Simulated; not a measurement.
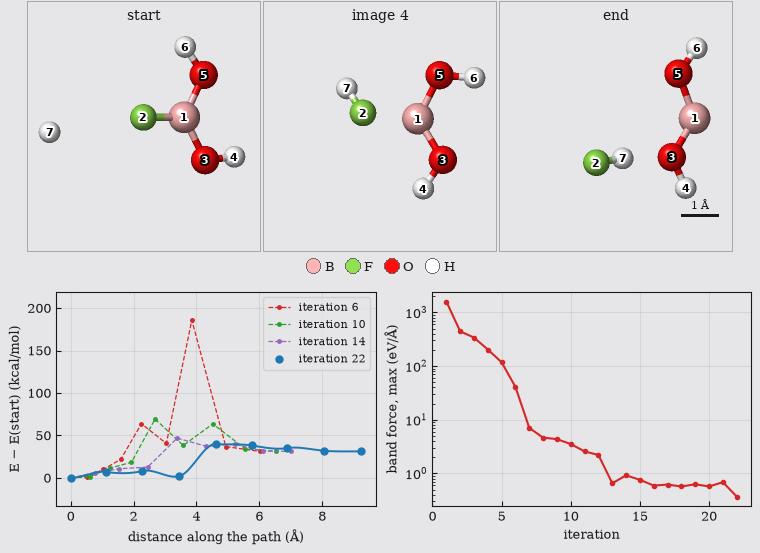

NEB run on BH3O2F (multiplicity 2), made up at the start of BH$_{2}$O$_{2}$F and H. Images are numbered from 0 (start) to 8 (end). The plot follows the band through its iterations. A ball-and-stick model, seen face on.

Theory: UKS CAM-B3LYP/def2-SVP. Settings: 7 movable images; climbing image; force threshold 0.5 eV/Å; iteration limit 60; starting path through a guess of the saddle point.

### Did the band converge, and can the barrier be trusted?

The run met only a loose threshold, so the barrier can't be trusted yet. The band converged in 22 iterations. The largest component of the band force went from 1600 to 0.37 eV/Å. The climbing image converged on the top of the path. Its curvatures weren't checked. The force threshold is so loose that the height of the top is at best an upper bound. The first iteration put the highest image at 6068.1 kcal/mol. The highest point, image 4, lies 40.0 kcal/mol above the start and 8.7 kcal/mol above the end; the end is at +31.3 kcal/mol relative to the start. The profile has 2 maxima (images 2, 4) with a dip at image 3 (+2.1 kcal/mol), so the process runs in steps.

Limits of the set-up: the start holds two separate molecules, 2.8 Å apart at their closest, whose relative position is a soft coordinate and is computed without a dispersion correction.

Timing: a run of the CAM-B3LYP/def2-SVP path search behind this (7 atoms in its input) needed 2.6 min of wall time on 4 threads of Arm Neoverse V1, with a peak memory of 0.2 GiB. Command: `dft run input.yaml --threads 4 --pin off --max-ram 5120MiB --backend cpu --events-out ev --progress --plain --runs-dir out`. The host was shared, and the program was a development build.
